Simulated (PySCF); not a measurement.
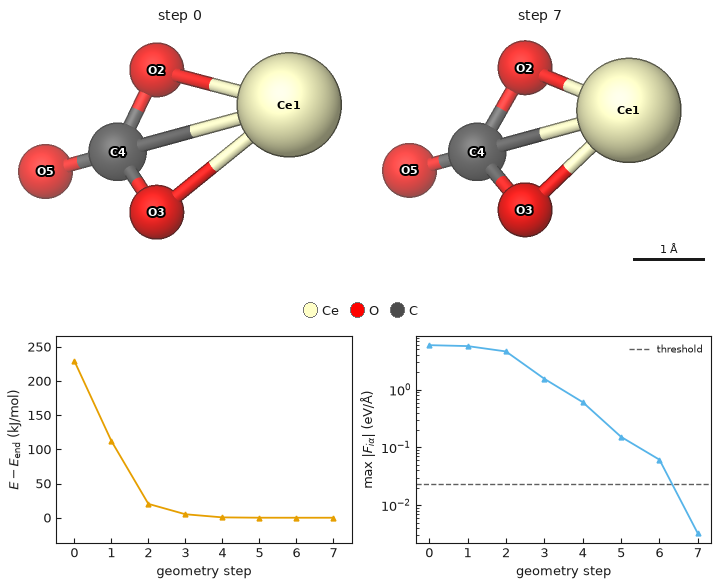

First and last geometry of a relaxation of CeCO3 (charge +1), with the history of the run. Style: ball-and-stick. Shown at a tilt.

The calculation used RKS PBE0, Ce lcecp-1-SVP with ECP47, O def2-SVP, C def2-SVP; non-relativistic Hamiltonian with scalar-relativistic core potentials; density fitting in PySCF 2.14.0.

Input
```
mol = gto.M(atom='''
Ce     0.00000     0.00000    -0.88480
O      1.10000    -0.00000     1.41300
O     -1.10000     0.00000     1.41300
C      0.00000     0.00000     2.09300
O      0.00000     0.00000     3.34300''',
    basis={'Ce': 'lcecp-1-SVP', 'O': 'def2-SVP', 'C': 'def2-SVP'},
    ecp={'Ce': 'lcecp-1-SVP'},
    charge=1, spin=0)
mf = dft.RKS(mol, xc='PBE0')
mf.grids.atom_grid = (50, 194)  # f atoms: at least (60, 302), unpruned
mf = mf.density_fit()  # Ce AutoAux, O def2-universal-JKFIT, C def2-universal-JKFIT
mf.conv_tol = 1e-08; mf.max_cycle = 55
mf.kernel(dm0)
# quasi-Newton relaxation in Cartesian coordinates to a largest gradient under 0.00045 Eh/bohr, steps kept in the point group
```

Launched with:
```bash
OMP_NUM_THREADS=2 python run.py
```

**What do the curves and the structures tell?**

It converged. Over 7 geometry steps the energy falls by 229.4 kJ/mol. Largest force component: 5.9 eV/Å at the start, 0.0032 eV/Å at the end. Ce1 moves most after the best rigid fit: 0.35 Å. By element the largest moves are Ce 0.35 Å, O 0.14 Å, C 0.01 Å. Some distances before and after: Ce1–O2 2.548 → 2.110 Å, Ce1–C4 2.978 → 2.631 Å, O2–C4 1.293 → 1.376 Å, C4–O5 1.250 → 1.174 Å. Among the angles between lasting bonds that change: O2–Ce1–O3 51.2° → 62.7°, O2–C4–O3 116.6° → 105.9°, O2–Ce1–C4 25.6° → 31.4°. Cost: 23 s on 2 threads of Arm Neoverse V1, on a shared host, peak memory 0.71 GiB.

| step | E − E(0), kJ/mol | largest force component, eV/Å |
| --- | --- | --- |
| 0 | 0.00 | 5.9216 |
| 1 | -117.06 | 5.7072 |
| 2 | -209.18 | 4.6077 |
| 3 | -224.36 | 1.5477 |
| 4 | -228.93 | 0.6092 |
| 5 | -229.41 | 0.1526 |
| 6 | -229.44 | 0.0614 |
| 7 | -229.45 | 0.0032 |
